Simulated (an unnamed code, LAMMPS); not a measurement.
# Ionic liquid EMIM+ TFSI- with water on MgO(100), from a frame at 350 K (162 atoms): geometry optimisation, part 2 of 3

Wanted: the relaxed structure of ionic liquid EMIM+ TFSI- with water on MgO(100), from a frame at 350 K (162 atoms) and its electronic structure.

unnamed code; Kohn-Sham DFT, RPBE+D4, PAW (set soft_2), plane waves.

The cell: 24 Mg, 40 O, 24 C, 9 N, 41 H, 6 S and 18 F. The network of contacts between molecules at the start is that of the classical potential that made the cell. Only the Γ point is sampled, in a cell whose shortest periodic width is 8 Å.

So far. Step 3 (Single point at the start): The r.m.s. force component of 0.95 eV/Å and the pressure of 1.5 GPa set the starting point.

### Step 4. Relaxation

With the cell held, the atoms are moved downhill towards a nearby minimum.

File input.yaml:

```yaml
crystal:
  lattice:
    - [8.42, 0.0, 0.0]
    - [0.0, 8.42, 0.0]
    - [0.0, 0.0, 26.48848]
  atoms:
    [... the 162 atom lines of step 3 ...]
kpoints:
  mp_grid: { grid: [1, 1, 1] }
hamiltonian:
  xc: rpbe
  dispersion: d4
scf:
  occupations: { method: fixed }
output:
  forces: true
relax:
  f_tol: 0.03
  max_steps: 200
```

Started as:

```sh
$ dft run input.yaml --threads 4 --pin off --max-ram 8192MiB --backend cpu --events-out ev --progress --plain --runs-dir out
```

Numbers of over 12 decimals in the logs are rounded to 6 here.

Output:

```text
[...]
Crystal: 162 atoms, lattice volume = 1877.938 Å³
Basis set: ecut = 420 eV, 36669 PW (Γ), exchange–correlation on 120×120×360 points (8 copies of the dense FFT grid, shifted against one another)
Bands: 574, of which v1, the nominal top of the filled ones, is band 412 counted from 1 (411 counted from 0)
Symmetry: 1 space group operations
[...]
k-points: 1
[...]
SCF iter   1: F=—  HF=-99275.634902 eV  |F-HF|=—  |Δ(HF+E_count)|=         —  Δρ=7.32e-3  dr2=1.51e0  ethr=1.77e-3  ⟨swp⟩=4.0  Hψ=1846  notcnv=0  defer=159
[...]
SCF iter   3: F=—  HF=-99275.195069 eV  |F-HF|=—  |Δ(HF+E_count)|=   6.07e-2  Δρ=1.60e-3  dr2=9.67e-2  ethr=4.20e-5  ⟨swp⟩=3.0  Hψ=696  notcnv=0  defer=128
automatic band count: iteration 3 solves 542 bands in place of 574: the levels show a gap, and the empty bands left out lie too high to hold charge; the band table lists the bands solved (type scf.n_extra_bands for more)
SCF iter   4: F=—  HF=-99275.164947 eV  |F-HF|=—  |Δ(HF+E_count)|=   3.01e-2  Δρ=6.09e-4  dr2=1.10e-2  ethr=1.17e-5  ⟨swp⟩=2.0  Hψ=871  notcnv=0  defer=127
[...]
SCF iter   8: F=-99275.151741 eV  HF=-99275.151747 eV  |F-HF|=5.39e-6  |Δ(HF+E_count)|=   1.13e-5  Δρ=2.71e-5  dr2=1.37e-5  ethr=2.73e-9  ⟨swp⟩=5.0  Hψ=1666  notcnv=0
SCF 1 converged in 8 iterations: F = -99275.151741 eV  dr2 = 1.37e-5
[...]
relax step   1: F+E_penalty+E_count = -99275.15174133 eV  Δ(F+E_penalty+E_count) = +0.000e0 eV  max|allowed force component| = 5.471e0 eV/Å  Δτ_max = 0.0000 Å  (8 SCF iters, dr2 threshold 2.25e-5 eV, accepted)
[... from here on, the SCF cycles and remarks between the steps are left out ...]
relax step   2: F+E_penalty+E_count = -99279.91963224 eV  Δ(F+E_penalty+E_count) = -4.768e0 eV  max|allowed force component| = 2.660e0 eV/Å  Δτ_max = 0.1950 Å  (7 SCF iters, dr2 threshold 1.00e-4 eV, accepted)
relax step   3: F+E_penalty+E_count = -99281.86597436 eV  Δ(F+E_penalty+E_count) = -1.946e0 eV  max|allowed force component| = 1.655e0 eV/Å  Δτ_max = 0.1996 Å  (7 SCF iters, dr2 threshold 1.00e-4 eV, accepted)
relax step   4: F+E_penalty+E_count = -99282.64456613 eV  Δ(F+E_penalty+E_count) = -7.786e-1 eV  max|allowed force component| = 8.880e-1 eV/Å  Δτ_max = 0.1930 Å  (7 SCF iters, dr2 threshold 1.00e-4 eV, accepted)
relax step   5: F+E_penalty+E_count = -99283.10851404 eV  Δ(F+E_penalty+E_count) = -4.639e-1 eV  max|allowed force component| = 6.227e-1 eV/Å  Δτ_max = 0.1952 Å  (7 SCF iters, dr2 threshold 1.00e-4 eV, accepted)
relax step   6: F+E_penalty+E_count = -99283.31047797 eV  Δ(F+E_penalty+E_count) = -2.020e-1 eV  max|allowed force component| = 1.286e0 eV/Å  Δτ_max = 0.1904 Å  (7 SCF iters, dr2 threshold 1.00e-4 eV, accepted)
relax step   7: F+E_penalty+E_count = -99283.55692621 eV  Δ(F+E_penalty+E_count) = -2.464e-1 eV  max|allowed force component| = 8.839e-1 eV/Å  Δτ_max = 0.2000 Å  (7 SCF iters, dr2 threshold 1.00e-4 eV, accepted)
relax step   8: F+E_penalty+E_count = -99283.72989610 eV  Δ(F+E_penalty+E_count) = -1.730e-1 eV  max|allowed force component| = 4.310e-1 eV/Å  Δτ_max = 0.1937 Å  (7 SCF iters, dr2 threshold 1.00e-4 eV, accepted)
relax step   9: F+E_penalty+E_count = -99283.82513800 eV  Δ(F+E_penalty+E_count) = -9.524e-2 eV  max|allowed force component| = 4.220e-1 eV/Å  Δτ_max = 0.1906 Å  (7 SCF iters, dr2 threshold 4.42e-5 eV, accepted)
relax step  10: F+E_penalty+E_count = -99283.87408676 eV  Δ(F+E_penalty+E_count) = -4.895e-2 eV  max|allowed force component| = 1.732e0 eV/Å  Δτ_max = 0.1944 Å  (7 SCF iters, dr2 threshold 4.23e-5 eV, accepted)
relax step  11: F+E_penalty+E_count = -99283.96054531 eV  Δ(F+E_penalty+E_count) = -8.646e-2 eV  max|allowed force component| = 8.823e-1 eV/Å  Δτ_max = 0.1923 Å  (7 SCF iters, dr2 threshold 1.00e-4 eV, accepted)
relax step  12: F+E_penalty+E_count = -99284.02013122 eV  Δ(F+E_penalty+E_count) = -5.959e-2 eV  max|allowed force component| = 3.451e-1 eV/Å  Δτ_max = 0.1949 Å  (7 SCF iters, dr2 threshold 1.00e-4 eV, accepted)
relax step  13: F+E_penalty+E_count = -99284.04464526 eV  Δ(F+E_penalty+E_count) = -2.451e-2 eV  max|allowed force component| = 7.002e-1 eV/Å  Δτ_max = 0.1951 Å  (8 SCF iters, dr2 threshold 1.82e-5 eV, accepted)
relax step  14: F+E_penalty+E_count = -99284.08052277 eV  Δ(F+E_penalty+E_count) = -3.588e-2 eV  max|allowed force component| = 7.960e-1 eV/Å  Δτ_max = 0.0743 Å  (6 SCF iters, dr2 threshold 7.50e-5 eV, accepted)
relax step  15: F+E_penalty+E_count = -99284.13518229 eV  Δ(F+E_penalty+E_count) = -5.466e-2 eV  max|allowed force component| = 1.767e-1 eV/Å  Δτ_max = 0.2000 Å  (7 SCF iters, dr2 threshold 1.00e-4 eV, accepted)
relax step  16: F+E_penalty+E_count = -99284.16283442 eV  Δ(F+E_penalty+E_count) = -2.765e-2 eV  max|allowed force component| = 3.166e-1 eV/Å  Δτ_max = 0.1765 Å  (9 SCF iters, dr2 threshold 1.95e-6 eV, accepted)
relax step  17: F+E_penalty+E_count = -99284.18860841 eV  Δ(F+E_penalty+E_count) = -2.577e-2 eV  max|allowed force component| = 2.347e-1 eV/Å  Δτ_max = 0.0402 Å  (7 SCF iters, dr2 threshold 6.26e-6 eV, accepted)
relax step  18: F+E_penalty+E_count = -99284.21230344 eV  Δ(F+E_penalty+E_count) = -2.370e-2 eV  max|allowed force component| = 1.136e-1 eV/Å  Δτ_max = 0.2000 Å  (7 SCF iters, dr2 threshold 3.03e-5 eV, accepted)
relax step  19: F+E_penalty+E_count = -99284.22893909 eV  Δ(F+E_penalty+E_count) = -1.664e-2 eV  max|allowed force component| = 1.328e-1 eV/Å  Δτ_max = 0.0912 Å  (8 SCF iters, dr2 threshold 3.02e-6 eV, accepted)
relax step  20: F+E_penalty+E_count = -99284.24036668 eV  Δ(F+E_penalty+E_count) = -1.143e-2 eV  max|allowed force component| = 1.927e-1 eV/Å  Δτ_max = 0.1028 Å  (8 SCF iters, dr2 threshold 4.13e-6 eV, accepted)
relax step  21: F+E_penalty+E_count = -99284.24852646 eV  Δ(F+E_penalty+E_count) = -8.160e-3 eV  max|allowed force component| = 2.303e-1 eV/Å  Δτ_max = 0.0492 Å  (6 SCF iters, dr2 threshold 3.71e-5 eV, accepted)
relax step  22: F+E_penalty+E_count = -99284.26355013 eV  Δ(F+E_penalty+E_count) = -1.502e-2 eV  max|allowed force component| = 4.038e-1 eV/Å  Δτ_max = 0.1017 Å  (7 SCF iters, dr2 threshold 5.31e-5 eV, accepted)
relax step  23: F+E_penalty+E_count = -99284.27879110 eV  Δ(F+E_penalty+E_count) = -1.524e-2 eV  max|allowed force component| = 5.463e-1 eV/Å  Δτ_max = 0.1611 Å  (7 SCF iters, dr2 threshold 1.00e-4 eV, accepted)
relax step  24: F+E_penalty+E_count = -99284.29347717 eV  Δ(F+E_penalty+E_count) = -1.469e-2 eV  max|allowed force component| = 5.241e-1 eV/Å  Δτ_max = 0.1196 Å  (7 SCF iters, dr2 threshold 1.00e-4 eV, accepted)
[...]
relax step  28: F+E_penalty+E_count = -99284.38965354 eV  Δ(F+E_penalty+E_count) = -2.182e-2 eV  max|allowed force component| = 6.956e-1 eV/Å  Δτ_max = 0.1909 Å  (7 SCF iters, dr2 threshold 1.00e-4 eV, accepted)
relax step  29: F+E_penalty+E_count = -99284.39940341 eV  Δ(F+E_penalty+E_count) = -9.750e-3 eV  max|allowed force component| = 8.822e-1 eV/Å  Δτ_max = 0.1183 Å  (7 SCF iters, dr2 threshold 1.00e-4 eV, accepted)
relax step  30: F+E_penalty+E_count = -99284.42304482 eV  Δ(F+E_penalty+E_count) = -2.364e-2 eV  max|allowed force component| = 5.014e-1 eV/Å  Δτ_max = 0.0448 Å  (6 SCF iters, dr2 threshold 1.00e-4 eV, accepted)
relax step  31: F+E_penalty+E_count = -99284.44095811 eV  Δ(F+E_penalty+E_count) = -1.791e-2 eV  max|allowed force component| = 1.519e-1 eV/Å  Δτ_max = 0.0795 Å  (6 SCF iters, dr2 threshold 8.12e-5 eV, accepted)
relax step  32: F+E_penalty+E_count = -99284.44991406 eV  Δ(F+E_penalty+E_count) = -8.956e-3 eV  max|allowed force component| = 1.948e-1 eV/Å  Δτ_max = 0.1259 Å  (9 SCF iters, dr2 threshold 2.11e-6 eV, accepted)
relax step  33: F+E_penalty+E_count = -99284.45533109 eV  Δ(F+E_penalty+E_count) = -5.417e-3 eV  max|allowed force component| = 1.805e-1 eV/Å  Δτ_max = 0.1024 Å  (8 SCF iters, dr2 threshold 3.48e-6 eV, accepted)
relax step  34: F+E_penalty+E_count = -99284.45954400 eV  Δ(F+E_penalty+E_count) = -4.213e-3 eV  max|allowed force component| = 5.949e-2 eV/Å  Δτ_max = 0.0624 Å  (6 SCF iters, dr2 threshold 2.79e-5 eV, accepted)
relax step  35: F+E_penalty+E_count = -99284.46235726 eV  Δ(F+E_penalty+E_count) = -2.813e-3 eV  max|allowed force component| = 5.505e-2 eV/Å  Δτ_max = 0.0635 Å  (10 SCF iters, accepted)
relax step  36: F+E_penalty+E_count = -99284.46408007 eV  Δ(F+E_penalty+E_count) = -1.723e-3 eV  max|allowed force component| = 8.393e-2 eV/Å  Δτ_max = 0.0279 Å  (9 SCF iters, accepted)
relax step  37: F+E_penalty+E_count = -99284.46546536 eV  Δ(F+E_penalty+E_count) = -1.385e-3 eV  max|allowed force component| = 4.843e-2 eV/Å  Δτ_max = 0.0329 Å  (7 SCF iters, dr2 threshold 6.03e-6 eV, accepted)
relax step  38: F+E_penalty+E_count = -99284.46628359 eV  Δ(F+E_penalty+E_count) = -8.182e-4 eV  max|allowed force component| = 3.372e-2 eV/Å  Δτ_max = 0.0353 Å  (9 SCF iters, accepted)
relax step  39: F+E_penalty+E_count = -99284.46659487 eV  Δ(F+E_penalty+E_count) = -3.113e-4 eV  max|allowed force component| = 2.740e-2 eV/Å  Δτ_max = 0.0271 Å  (8 SCF iters, accepted)
SCF converged after 8 iterations
Free energy (F): -99284.466595 eV
[...]
Internal energy: -99284.466595 eV  (E = F + TS)
E sigma→0 (E₀):  -99284.466595 eV
Fermi energy:    3.047824 eV
[...]
--- Forces (eV/Å), atoms counted from 1 ---
  atom   1  Mg    -0.00058870    -0.00039677    -0.00160411
  atom   2  O     -0.00103908     0.00576456    -0.00253984
  atom   3  Mg     0.00037578    -0.00165958     0.00047189
  atom   4  O     -0.00016981     0.00038896    -0.00120151
  atom   5  Mg    -0.00086794     0.00082708     0.00130986
  atom   6  O      0.00103563     0.00200272    -0.00108563
  atom   7  Mg    -0.00065391    -0.00064918    -0.00234379
  atom   8  O      0.00344840     0.00041243     0.00119146
  atom   9  Mg    -0.00169059     0.00285232    -0.00051037
  atom  10  O     -0.00070069     0.00015357     0.00023722
  atom  11  Mg    -0.00182182    -0.00067843     0.00015476
  atom  12  O      0.00195098    -0.00027800    -0.00058613
  atom  13  Mg    -0.00018276     0.00037657     0.00053665
  atom  14  O     -0.00110911    -0.00266589     0.00144866
[...]
atom 161  H     -0.00371198    -0.00139172    -0.00276887
  atom 162  H     -0.00407352     0.00333725    -0.00228037
  max |Σ_I F_I| component: 9.71e-5 eV/Å
--- Relaxed structure (39 steps of the walk, 39 accepted, 0 SCFs on fresh bases) ---
  F+E_penalty+E_count = -99284.46659487 eV   max|allowed force component| = 2.740e-2 eV/Å
  atoms:
    - { symbol: Mg, position: [-0.035060, -0.047064, -0.00967542] }
    - { symbol: O, position: [0.215342, -0.048604, -0.00810314] }
    - { symbol: Mg, position: [-0.036610, 0.201945, 0.072578] }
    - { symbol: O, position: [0.214719, 0.203875, 0.071696] }
[...]
- { symbol: H, position: [0.886628, 0.611282, 0.241683] }
```

The job ended after 8.8 min (4 threads of Intel Xeon Platinum 8559C (Emerald Rapids), shared host; peak memory 2.8 GiB).

Step by step (22 of 39):

| step | energy less that of the first step (eV) | largest force component (eV/Å) |
| --- | --- | --- |
| 1 | 0.0000 | 5.4713 |
| 3 | -6.7142 | 1.6553 |
| 5 | -7.9568 | 0.6227 |
| 6 | -8.1587 | 1.2864 |
| 8 | -8.5782 | 0.4310 |
| 10 | -8.7223 | 1.7324 |
| 12 | -8.8684 | 0.3451 |
| 14 | -8.9288 | 0.7960 |
| 15 | -8.9834 | 0.1767 |
| 17 | -9.0369 | 0.2347 |
| 19 | -9.0772 | 0.1328 |
| 21 | -9.0968 | 0.2303 |
| 23 | -9.1271 | 0.5463 |
| 25 | -9.1622 | 0.6005 |
| 26 | -9.1937 | 0.7320 |
| 28 | -9.2379 | 0.6956 |
| 30 | -9.2713 | 0.5014 |
| 32 | -9.2982 | 0.1948 |
| 34 | -9.3078 | 0.0595 |
| 35 | -9.3106 | 0.0551 |
| 37 | -9.3137 | 0.0484 |
| 39 | -9.3149 | 0.0274 |

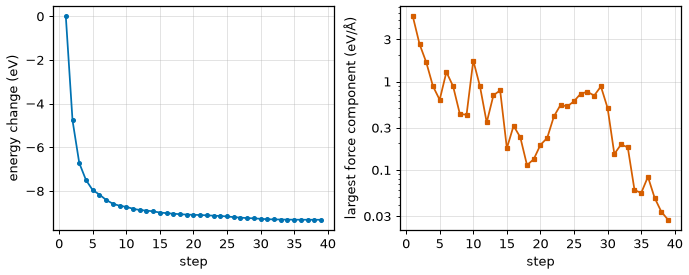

Energy and largest force along the relaxation.

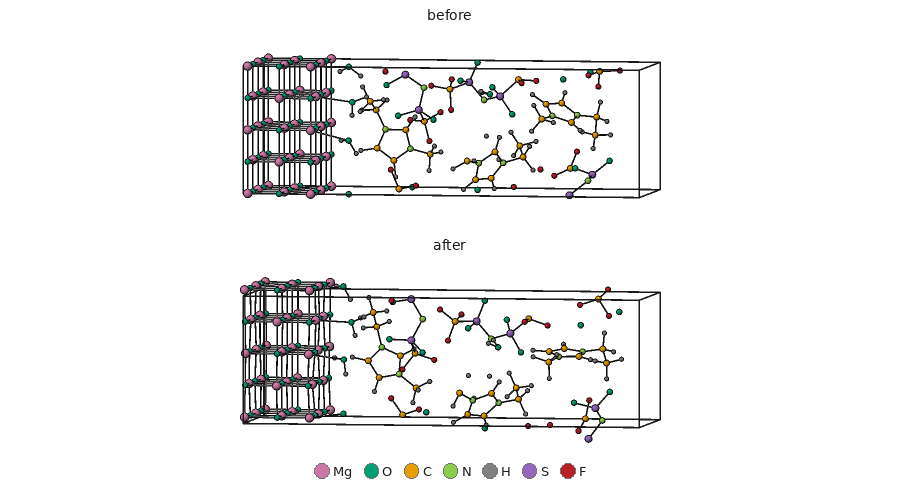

The structure before and after the relaxation, drawn at the same scale. Bonds to atoms that aren't drawn are left out.

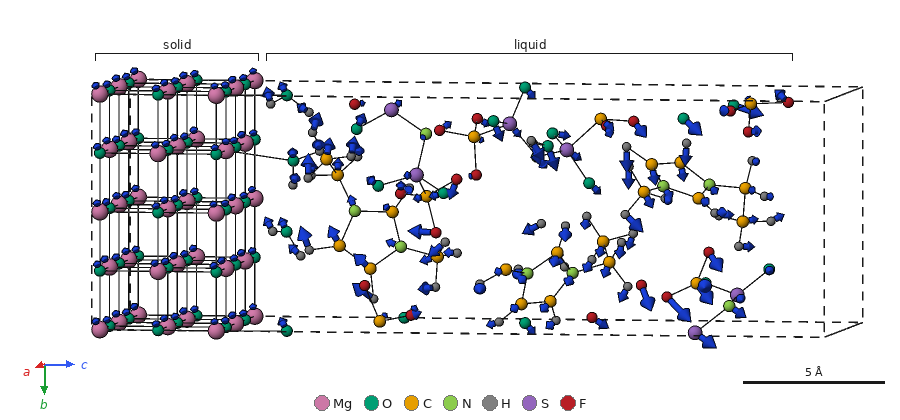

Displacements in the relaxation, scaled; the longest in the cell stands for 2.75 Å. Bonds to atoms that aren't drawn are left out. Some periodic images of atoms are drawn too.

The atoms that moved most (Å):

```csv
atom,dx,dy,dz,length
F134,1.329,1.562,1.839,2.754
F135,1.443,1.588,0.879,2.319
O130,0.482,0.587,2.016,2.155
C132,1.160,1.260,1.206,2.095
H82,1.326,-1.091,-1.199,2.094
O131,0.890,0.976,1.318,1.865
F133,1.063,1.157,0.999,1.862
F143,-0.128,-0.086,-1.825,1.831
```

The relaxation changed the energy by -57.5 meV/atom, and atoms moved by 0.99 Å r.m.s., 2.8 Å at most.

### Step 5. Structure statistics after relaxation

Bonds before and after, by the cutoffs listed below:

```csv
pair,bonds before,bonds after,mean before (Å),mean after (Å),spread before (Å),spread after (Å)
H-O,8,8,1.000,0.988,0.000,0.023
H-C,33,33,1.092,1.091,0.030,0.007
O-Mg,131,133,2.115,2.124,0.068,0.065
O-S,12,12,1.459,1.456,0.019,0.003
C-C,6,6,1.438,1.446,0.087,0.079
C-F,18,18,1.358,1.350,0.033,0.005
C-N,18,18,1.382,1.399,0.046,0.053
C-S,6,6,1.832,1.893,0.035,0.015
N-S,6,6,1.565,1.603,0.027,0.007
```

Density 1.96 g/cm³, 11.59 Å³ an atom.

Pair distribution functions g(r), in bins of 0.2 Å:

```
r (Å)  total   H-H   H-O    H-C  H-Mg   H-F    H-N
 0.90   0.36  0.00  2.88   0.00  0.00  0.00   0.00
 1.10   1.74  0.00  0.86  21.70  0.00  0.00   0.00
 1.30   1.03  0.00  0.00   0.00  0.00  0.00   0.00
 1.50   0.69  1.15  0.18   0.00  0.00  0.00   0.00
 1.70   0.49  5.99  0.16   0.00  0.00  0.00   0.00
 1.90   0.14  0.27  0.25   0.00  0.00  0.00   0.00
 2.10   2.45  0.22  0.41   2.42  0.32  0.00  12.15
 2.30   0.37  0.17  0.58   0.92  0.00  0.00   0.00
 2.50   0.68  2.70  0.60   0.46  0.36  1.00   0.00
 2.70   0.86  2.19  1.01   0.72  0.41  1.52   1.32
 2.90   1.61  1.50  0.38   1.93  0.73  1.19   0.75
 3.10   1.13  1.51  0.76   0.70  0.16  0.95   0.42
 3.30   0.74  0.81  0.54   2.31  0.29  1.03   1.51
 3.50   0.72  1.09  0.71   1.11  0.69  0.81   0.52
 3.70   1.21  0.91  0.84   1.17  0.38  0.52   0.00
 3.90   0.71  1.04  0.86   0.99  0.35  1.27   1.34
 4.10   0.79  1.00  0.78   1.76  0.27  1.21   1.91
 4.30   0.99  1.50  0.78   1.03  0.65  1.97   1.66
 4.50   0.79  1.01  0.52   1.24  0.75  1.05   1.60
 4.70   1.67  0.73  1.06   0.86  0.58  1.56   1.49
 4.90   0.83  0.85  0.80   1.01  0.51  1.60   0.50
 5.10   1.38  1.10  0.70   1.35  0.79  1.52   1.02
 5.30   1.00  1.04  0.86   1.32  0.57  1.12   1.22
 5.50   0.77  0.87  0.93   1.30  0.53  1.38   1.07
 5.70   0.81  0.85  0.93   0.66  0.85  1.41   1.01
 5.90   0.97  0.84  0.77   0.98  0.68  1.20   1.16
 6.10   0.92  1.44  1.04   0.90  0.65  1.11   1.25
 6.30   1.26  1.07  0.90   0.84  0.92  1.21   0.82
```

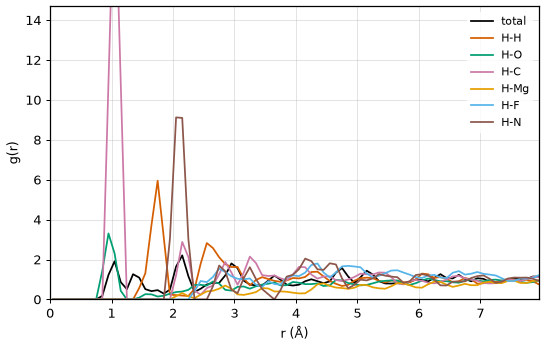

Pair distribution functions, lightly smoothed, with peaks cut at 14.

Bonds by pair of elements; cutoffs follow the first minimum of g(r), held within bounds set by covalent radii, and pairs that aren't listed don't count as bonded (cutoffs were set anew for this text, so counts can differ from the run's own analysis):

```
pair A-B  cutoff (Å)  bonds  mean length (Å)  spread (Å)  shortest (Å)  B about A  A about B
     H-O        1.21      8            0.988       0.023         0.973      0.195        0.2
     H-C        1.34     33             1.09       0.007          1.08      0.805       1.38
    O-Mg        2.75    133             2.12       0.065          2.04       3.33       5.54
     O-S        1.88     12             1.46       0.003          1.45        0.3          2
     C-C        1.85      6             1.45       0.079          1.37        0.5        0.5
     C-F        1.62     18             1.35       0.005          1.34       0.75          1
     C-N        1.79     18             1.40       0.053          1.34       0.75          2
     C-S        2.21      6             1.89       0.015          1.88       0.25          1
     N-S        2.02      6             1.60       0.007          1.59      0.667          1
```

How many atoms have how many bonded neighbours:

| element | mean | 1 | 2 | 3 | 4 | 5 | 6 |
| --- | --- | --- | --- | --- | --- | --- | --- |
| C | 3.62 | 0 | 0 | 9 | 15 | 0 | 0 |
| F | 1 | 18 | 0 | 0 | 0 | 0 | 0 |
| H | 1 | 41 | 0 | 0 | 0 | 0 | 0 |
| Mg | 5.54 | 0 | 0 | 0 | 0 | 11 | 13 |
| N | 2.67 | 0 | 3 | 6 | 0 | 0 | 0 |
| O | 3.83 | 10 | 3 | 3 | 0 | 16 | 8 |
| S | 4 | 0 | 0 | 0 | 6 | 0 | 0 |

Bond angles, per cent of each kind in bins of 5°:

| angle (°) | O-Mg-O | Mg-O-Mg | H-C-N | H-C-H | C-C-H |
| --- | --- | --- | --- | --- | --- |
| 65–70 | 0.3 | 0.0 | 0.0 | 0.0 | 0.0 |
| 70–75 | 0.3 | 0.0 | 0.0 | 0.0 | 0.0 |
| 75–80 | 0.0 | 0.0 | 0.0 | 0.0 | 0.0 |
| 80–85 | 1.3 | 0.0 | 0.0 | 0.0 | 0.0 |
| 85–90 | 36.7 | 43.6 | 0.0 | 0.0 | 0.0 |
| 90–95 | 38.4 | 36.4 | 0.0 | 0.0 | 0.0 |
| 95–100 | 2.0 | 0.0 | 0.0 | 0.0 | 0.0 |
| 100–105 | 0.3 | 0.0 | 0.0 | 0.0 | 0.0 |
| 105–110 | 0.3 | 0.0 | 51.9 | 81.0 | 14.3 |
| 110–115 | 0.3 | 0.0 | 3.7 | 19.0 | 57.1 |
| 115–120 | 0.0 | 0.0 | 3.7 | 0.0 | 0.0 |
| 120–125 | 0.0 | 0.0 | 18.5 | 0.0 | 0.0 |
| 125–130 | 0.0 | 0.0 | 22.2 | 0.0 | 0.0 |
| 130–135 | 0.0 | 0.0 | 0.0 | 0.0 | 28.6 |
| 135–140 | 0.0 | 0.0 | 0.0 | 0.0 | 0.0 |
| 140–145 | 0.0 | 0.0 | 0.0 | 0.0 | 0.0 |
| 145–150 | 0.0 | 0.0 | 0.0 | 0.0 | 0.0 |
| 150–155 | 0.0 | 0.0 | 0.0 | 0.0 | 0.0 |
| 155–160 | 0.7 | 0.0 | 0.0 | 0.0 | 0.0 |
| 160–165 | 0.0 | 0.0 | 0.0 | 0.0 | 0.0 |
| 165–170 | 0.3 | 0.0 | 0.0 | 0.0 | 0.0 |
| 170–175 | 2.9 | 1.8 | 0.0 | 0.0 | 0.0 |
| 175–180 | 16.1 | 18.2 | 0.0 | 0.0 | 0.0 |

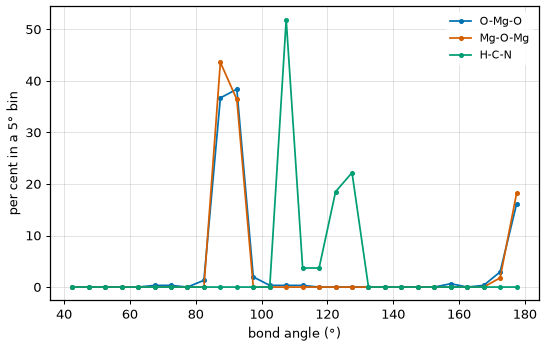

Distributions of the most common bond angles.

Bond angles (no mean is given where the spread exceeds 20°):

```
  angle  count  mean (°)  spread (°)
 O-Mg-O    305         -           -
Mg-O-Mg    280         -           -
  H-C-N     27       115           8
  H-C-H     21       109           1
  C-C-H     21       117         9.3
```

Bond length by coordination (bonds to H left out):

| element | coordination | atoms | mean bond length (Å) |
| --- | --- | --- | --- |
| C | 3 | 9 | 1.36 |
| C | 4 | 15 | 1.49 |
| Mg | 5 | 11 | 2.10 |
| Mg | 6 | 13 | 2.14 |
| N | 2 | 3 | 1.60 |
| N | 3 | 6 | 1.40 |
| O | 1 | 10 | 1.46 |
| O | 2 | 2 | 1.96 |
| O | 3 | 3 | 2.36 |
| O | 5 | 16 | 2.12 |
| O | 6 | 8 | 2.11 |

Rings of the network by King's shortest-path rule, up to 12 atoms, one path for each pair of neighbours; H, halogens, alkali and alkaline-earth atoms are left out, and the last column divides by all other atoms, bonded or not:

```
ring size (atoms)  rings  per network atom
                5      3             0.038
```

With the cutoffs above, 62 % of C atoms have 4, all F atoms have 1, all H atoms have 1 and 54 % of Mg atoms have 6 bonded neighbours. All rings counted have 5 atoms.

(Continued in part 3 of 3.)

[Logs are printed without paths, hosts, clocks, repeated set-up lines and the standing remarks that a program may print on its own settings, such as how far it seeks lower states.]

[Hosts, paths, dates, database ids (printed as entryN), source tags and the programs' standing remarks are cut or masked in the printed files.]
